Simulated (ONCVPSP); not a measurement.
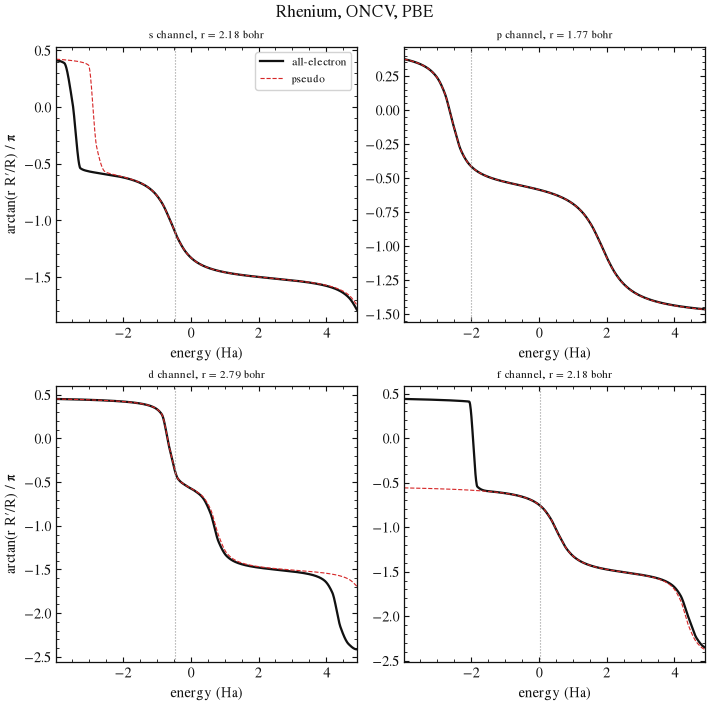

Unwrapped phase arctan(r R′/R) in units of π against energy, all-electron (solid) and pseudo (dashed); the pseudo phase is matched to the all-electron one at the reference energy. Here R(r) is the radial function. A near-vertical step is a level narrower than the spacing of the points behind the curves. The dotted line marks the reference energy of the channel.

Input of ONCVPSP 4.0.1:

```
# ATOM AND REFERENCE CONFIGURATION
# atsym  z   nc   nv     iexc    psfile
  Re 75.00   11    3        4      upf
#
#   n    l    f
    1    0    2.00
    2    0    2.00
    2    1    6.00
    3    0    2.00
    3    1    6.00
    3    2   10.00
    4    0    2.00
    4    1    6.00
    4    2   10.00
    4    3   14.00
    5    0    2.00
    5    1    6.00
    5    2    5.00
    6    0    1.00
#
# PSEUDOPOTENTIAL AND OPTIMIZATION
# lmax
    3
#
#   l,   rc,      ep,       ncon, nbas, qcut
    0    2.15    0.00    5    9    2.70
    1    1.75    0.00    3    7    8.30
    2    2.75    0.00    4    8    5.60
    3    2.15    0.04    3    7    5.00
#
# LOCAL POTENTIAL
# lloc, lpopt,  rc(5),   dvloc0
    4    5    1.40    0.00
#
# VANDERBILT-KLEINMAN-BYLANDER PROJECTORs
# l, nproj, debl
    0    2    1.60
    1    2    0.30
    2    1    3.80
    3    2    1.80
#
# MODEL CORE CHARGE
# icmod, fcfact, rcfact
    3    4.75    1.15
#
# LOG DERIVATIVE ANALYSIS
# epsh1, epsh2, depsh
   -4.00    5.00    0.02
#
# OUTPUT GRID
# rlmax, drl
    6.00    0.01
#
# TEST CONFIGURATIONS
# ncnf
    4
# nvcnf
#   n    l    f
    3
    5    1    6.00
    5    2    5.00
    6    0    2.00
#
    3
    5    1    6.00
    5    2    5.00
    6    0    0.00
#
    3
    5    1    6.00
    5    2    4.00
    6    0    0.00
#
    4
    5    1    6.00
    5    2    5.00
    6    0    0.00
    6    1    2.00
#
```

Run as:
```bash
oncvpsp.x < Re.dat > Re.out
```

Functional and relativity: PBE, scalar-relativistic.

In the p channel the program set the typed energies aside and used -2.014, 0.250 Ha.

Question: Is there a sign of a ghost state?

Answer: Going away from the reference energies, the phases part by more than π/2 in: s at about -2.9 Ha (below its reference energy, pseudo phase higher, at the flagged ghost); d at about 4.4 Ha (above its reference energy, pseudo phase higher); f at about -1.9 Ha (below its reference energy, pseudo phase lower, at the 4f core level, which only the all-electron atom has). Such a step is either a state that only one of the two atoms has or an ordinary level shifted in energy. The separate test gives: GHOST(-) flagged for s at -75.0 eV; GHOST(+) flagged for s at 174.8 eV.

Question: Over which energies does the pseudo-atom scatter like the all-electron atom (phases within 0.05 rad)?

Answer: s: between about -2.5 and 4.5 Ha; p: over the whole range drawn; d: up to about 0.4 Ha; f: between about -1.7 and 3.9 Ha.

The ONCVPSP run behind this took 4.1 s (wall time) on one thread (processor not recorded).
